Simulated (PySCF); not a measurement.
**C₃H₅FO₂: NMR shielding calculation**

System: C₃H₅FO₂, SMILES CC(=O)OCF.
Method: GIAO KT3/pcSseg-1 NMR shielding, non-relativistic, gas phase (PySCF 2.14.0).

Some settings of this run were made unusual or wrong on purpose. The geometry comes from this level: GFN2-xTB.

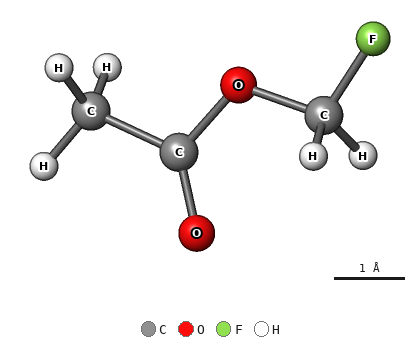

**Figure 1.** The structure (ball-and-stick view, seen at a tilt).

**The input**
```
{"job": {"kind": "nmr", "xc": "KT3", "basis": "pcSseg-1", "pop": false, "scf": {"damp": 0.9, "max_cycle": 99}}, "charge": 0, "multiplicity": 1}
C      1.835059     0.022019     0.292283
C      0.458317    -0.196991    -0.258223
O      0.180963    -0.697253    -1.312683
O     -0.479613     0.249809     0.601842
C     -1.813192     0.096020     0.194096
F     -2.587745     0.595016     1.177792
H      1.984407     1.082166     0.480480
H      2.572631    -0.340975    -0.416018
H      1.932353    -0.504044     1.238555
H     -2.064990    -0.965559     0.057701
H     -2.012764     0.662463    -0.726996
```

The first line tells a small driver script what to run in PySCF; the rest is the geometry in Å.

Command:
```bash
OMP_NUM_THREADS=1 python <driver script> task.json out
```

**What the program printed**
```
damping 0.90 in the first 6 cycles
final grid: 94504 points
cycle   1  E = -372.3730258576  dE =  9.258e-01  |g| = 1.168e+00  |ddm| = 2.847e+00
cycle   2  E = -372.4845820265  dE = -1.116e-01  |g| = 8.494e-01  |ddm| = 1.680e-01
cycle   3  E = -372.5448822878  dE = -6.030e-02  |g| = 6.146e-01  |ddm| = 1.302e-01
cycle   4  E = -372.5766771702  dE = -3.179e-02  |g| = 4.455e-01  |ddm| = 9.861e-02
cycle   5  E = -372.5933335621  dE = -1.666e-02  |g| = 3.251e-01  |ddm| = 7.392e-02
cycle   6  E = -372.5508908079  dE =  4.244e-02  |g| = 5.904e-01  |ddm| = 6.209e-01
cycle   7  E = -372.3807865982  dE =  1.701e-01  |g| = 1.148e+00  |ddm| = 9.937e-01
cycle   8  E = -372.6088279262  dE = -2.280e-01  |g| = 1.514e-01  |ddm| = 6.540e-01
cycle   9  E = -372.6127301240  dE = -3.902e-03  |g| = 4.579e-02  |ddm| = 1.166e-01
cycle  10  E = -372.6130913790  dE = -3.613e-04  |g| = 1.875e-02  |ddm| = 4.283e-02
cycle  11  E = -372.6131649602  dE = -7.358e-05  |g| = 4.130e-03  |ddm| = 1.294e-02
cycle  12  E = -372.6131679160  dE = -2.956e-06  |g| = 1.706e-03  |ddm| = 2.926e-03
cycle  13  E = -372.6131684596  dE = -5.437e-07  |g| = 2.681e-04  |ddm| = 1.112e-03
cycle  14  E = -372.6131684735  dE = -1.392e-08  |g| = 6.415e-05  |ddm| = 2.264e-04
cycle  15  E = -372.6131684744  dE = -8.687e-10  |g| = 1.182e-05  |ddm| = 6.514e-05
converged SCF energy = -372.6131684744

GIAO shielding tensors (ppm)
atom      isotropic    diamagn.    paramagn.     s11        s22        s33       span
  0 C      163.314     249.147     -85.833    141.635    156.260    192.049     50.414
  1 C       23.400     251.824    -228.424    -69.239     69.524     69.916    139.156
  2 O     -101.813     403.839    -505.652   -355.153   -208.749    258.463    613.616
  3 O       94.774     403.632    -308.858    -52.437    117.506    219.253    271.690
  4 C       80.628     240.123    -159.495     59.337     75.517    107.032     47.695
  5 F      360.637     469.569    -108.932    305.553    345.188    431.171    125.617
  6 H       29.486      29.158       0.328     26.056     28.664     33.739      7.683
  7 H       30.075      28.437       1.638     26.486     28.455     35.284      8.798
  8 H       29.485      29.005       0.480     26.064     28.654     33.737      7.674
  9 H       25.521      28.820      -3.299     21.628     26.884     28.052      6.423
 10 H       25.521      28.942      -3.421     21.626     26.878     28.059      6.433
```

**Outcome**

| quantity | value |
| --- | --- |
| outcome | converged |
| total energy | −372.613168 hartree |
| HOMO | −6.77 eV |
| LUMO | −1.04 eV |
| dipole moment | 1.19 D |
| isotropic shielding, C | 23.4 to 163.3 ppm |
| isotropic shielding, O | −101.8 to 94.8 ppm |
| isotropic shielding, F | 360.6 ppm |
| isotropic shielding, H | 25.5 to 30.1 ppm |
| hardware | 1 CPU thread, shared host |
| wall time | 11 s |
| peak memory | 0.61 GiB |

Some settings of this run were drawn to be unusual or wrong. It converged; results that depend on the unusual settings are not reference values.

Hardware: one thread of Arm Neoverse V2. The machine was shared with other jobs.
